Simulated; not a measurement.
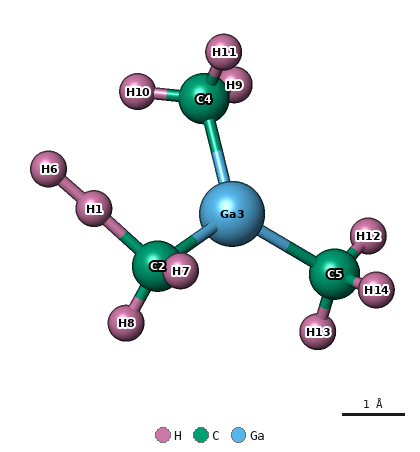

C₃H₁₀Ga (multiplicity 2), before the constrained relaxation. Style: ball-and-stick. Shown at a tilt.

The reaction that was planned forms H1–H6 and breaks H1–C2 (atoms numbered from 1 in input order).

Method: UKS PBE0-D4/def2-SVP.

Input file:
```yaml
crystal:
  periodic: [false, false, false]
  atoms:
    - {symbol: H, position_ang: [0.572300, -2.220800, 0.749100]}
    - {symbol: C, position_ang: [1.106500, -1.446600, -0.286600]}
    - {symbol: Ga, position_ang: [0.001400, 0.241100, -0.166500]}
    - {symbol: C, position_ang: [-1.323100, 0.428200, 1.375000]}
    - {symbol: C, position_ang: [0.216400, 1.747600, -1.544800]}
    - {symbol: H, position_ang: [0.210900, -2.780100, 1.469900]}
    - {symbol: H, position_ang: [2.165400, -1.377600, -0.032700]}
    - {symbol: H, position_ang: [0.987800, -2.077500, -1.169600]}
    - {symbol: H, position_ang: [-2.084900, 1.184200, 1.169000]}
    - {symbol: H, position_ang: [-1.825100, -0.522200, 1.575900]}
    - {symbol: H, position_ang: [-0.804700, 0.720700, 2.292900]}
    - {symbol: H, position_ang: [-0.437600, 2.590500, -1.306600]}
    - {symbol: H, position_ang: [-0.031400, 1.398800, -2.551700]}
    - {symbol: H, position_ang: [1.246100, 2.113700, -1.573200]}
basis:
  gaussian: {orbitals: def2-SVP}
magnetization: {spin_polarized: true, initial_magnetization: 1}
hamiltonian: {xc: pbe0, dispersion: d4}
relax: {f_tol: 0.04, max_steps: 150, escape_saddle: false, constraints: [{distance: [0, 5]}, {distance: [0, 1]}]}
```

Run as
```bash
dft run in.yaml --threads 4 --pin off --events-out ev --progress --plain --max-ram 46080MiB --backend cpu
```

**Where does the constrained relaxation end?**

The energy falls by 0.197 eV in 19 geometry steps. Largest force component left free by the constraints: 0.86 eV/Å at the start, 0.037 eV/Å at the end. The forces were under the threshold at step 3 (counted from 0), but the run went on from there. The atom that moves furthest after the best rigid fit is H6 (2.10 Å). Largest moves by element: H 2.10 Å, C 0.53 Å, Ga 0.25 Å. Among the contacts that change: Ga3–C5 2.053 → 1.969 Å, Ga3–C4 2.041 → 1.970 Å, C2–Ga3 2.021 → 1.965 Å, C2–H7 1.091 → 1.100 Å. Among the angles between lasting bonds that change: H1–C2–H8 103.7° → 99.5°, C4–Ga3–C5 120.5° → 124.2°, H1–C2–H7 103.5° → 99.8°. Among other motions, groups turn about C2–Ga3 by about 85°.

The structure at the end:

```xyz
14

H     0.4116   -2.2552   -0.2858
C     1.2219   -1.2146    0.1811
Ga    0.0166    0.3328    0.0684
C    -1.1406    0.7128    1.6171
C     0.0072    1.3749   -1.6028
H    -0.0406   -3.0702   -0.5928
H     1.4958   -1.6177    1.1669
H     2.0568   -1.3019   -0.5308
H    -1.8065    1.5727    1.4533
H    -1.7619   -0.1683    1.8498
H    -0.5300    0.9132    2.5132
H    -0.7634    2.1594   -1.6163
H    -0.1558    0.7089   -2.4663
H     0.9890    1.8533   -1.7551
```

After the run, drawn alike:

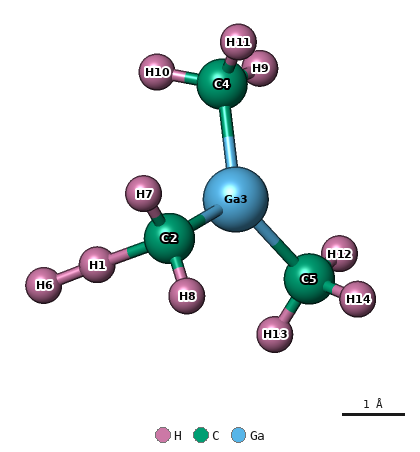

Timing: the PBE0-D4/def2-SVP run behind this (14 atoms in its input) took 49 s on 4 threads of AMD EPYC 7R13. The host was shared, so the time is rough. The program was a development build.
